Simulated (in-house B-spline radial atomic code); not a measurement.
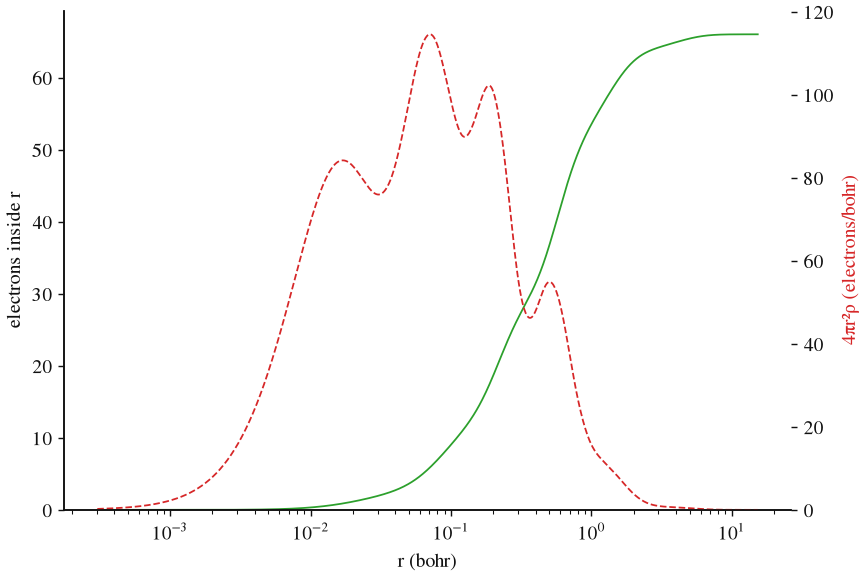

Atomic dysprosium (Dy) in the configuration [Xe] 4f10 6s2 (high spin). Method: non-relativistic LDA (Slater, VWN5), spin-polarised, spherical fractional occupations, point nucleus, basis-set limit; computed with an in-house B-spline radial code.

The plot shows the number of electrons inside radius r (solid) and the radial density 4πr²ρ (dashed).

**Read the plot.**

The count levels off at 66 electrons. Half of them lie within 0.432 bohr, 90 % within 1.51 bohr and 99 % within 4.83 bohr. The radial density has minima at 0.030, 0.13 and 0.37 bohr, where the count stands at 2.0, 11.4 and 29.8; these part the shells that the density resolves.

Cost: the run behind this needed 0.2 s (wall time) on one thread (processor not recorded).
